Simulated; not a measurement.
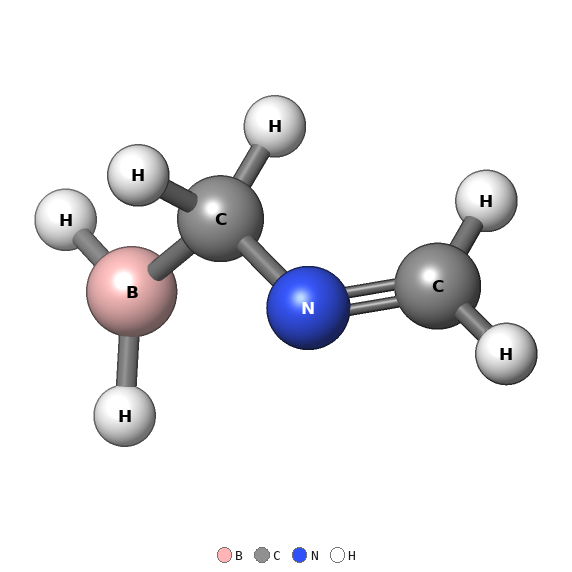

Starting geometry of the run.

Input file:

```yaml
crystal:
  periodic: [false, false, false]
  atoms:
    - {symbol: B, position_ang: [-1.493611, 0.697037, -0.363482]}
    - {symbol: C, position_ang: [0.047632, 0.570852, -0.216390]}
    - {symbol: N, position_ang: [0.513667, -0.213456, 0.894224]}
    - {symbol: C, position_ang: [1.225195, -1.222039, 0.653596]}
    - {symbol: H, position_ang: [-1.920991, 1.252112, -1.334176]}
    - {symbol: H, position_ang: [-2.242939, 0.297156, 0.475511]}
    - {symbol: H, position_ang: [0.521381, 0.303779, -1.178384]}
    - {symbol: H, position_ang: [0.336535, 1.626013, -0.045903]}
    - {symbol: H, position_ang: [1.571358, -1.841839, 1.479686]}
    - {symbol: H, position_ang: [1.524772, -1.520715, -0.361683]}
basis:
  gaussian: {orbitals: def2-SVP}
hamiltonian: {xc: {name: revPBE}}
md: {timestep: 0.5 fs, n_steps: 20, ensemble: nve, temperature: 700, initial_velocities: maxwell_boltzmann, seed: 604}
```

It was started with:

```sh
dft run in.yaml --threads 2 --pin off --events-out ev --progress --plain --max-ram 4352MiB
```

What the program printed (its end):

```
mean field -4331.56006829 eV, -159.1818964727 hartree, gradient 2.8e-5 eV, S^2 0.000000; 1 other end points of the search recorded, 0 dependent functions left out
the calculation of the forces begins
reference -4331.56010871 eV, -159.1818979581 hartree; 15, 15 occupied and 71, 71 virtual orbitals, 990 factors
md step    20: t =    10.00 fs  T =   321.9 K  F+E_penalty+E_count = -4331.56006829 eV  E_kin = 0.332895 eV  conserved = -4331.22717352 eV  (28 SCF iters)
Total energy: -4331.56010871 eV, -159.1818979581 hartree
Atom 0 at    -1.497004     0.719295    -0.331619 Å, force     1.016064    -1.214025    -0.722204 eV/Å
Atom 1 at     0.054820     0.547558    -0.286348 Å, force     0.341301    -0.931323     0.530784 eV/Å
Atom 2 at     0.505280    -0.177906     0.902256 Å, force     0.685362    -2.152078    -0.464309 eV/Å
Atom 3 at     1.215096    -1.259460     0.685029 Å, force    -0.060310     2.269198    -2.290204 eV/Å
Atom 4 at    -1.918984     1.283018    -1.289327 Å, force    -0.534873     0.482613    -0.306257 eV/Å
Atom 5 at    -2.086939     0.152948     0.533714 Å, force    -0.650531     0.290419     0.474197 eV/Å
Atom 6 at     0.717263     0.491927    -1.196861 Å, force    -0.443890    -0.121209     0.140178 eV/Å
Atom 7 at     0.048352     1.609947    -0.039069 Å, force     0.347307     1.659633     0.516174 eV/Å
Atom 8 at     1.547307    -1.990897     1.409566 Å, force    -0.021713    -0.186511     1.078865 eV/Å
Atom 9 at     1.670745    -1.439667    -0.377239 Å, force    -0.678718    -0.096717     1.042776 eV/Å
Dipole moment:     0.186692    -0.004453    -0.226699 e Å
```

The calculation finished and met its thresholds.

Cost: the run behind this (10 atoms in its input) took 27 s (wall time) on 2 threads of Arm Neoverse V1. The host was shared, and the program was a development build.
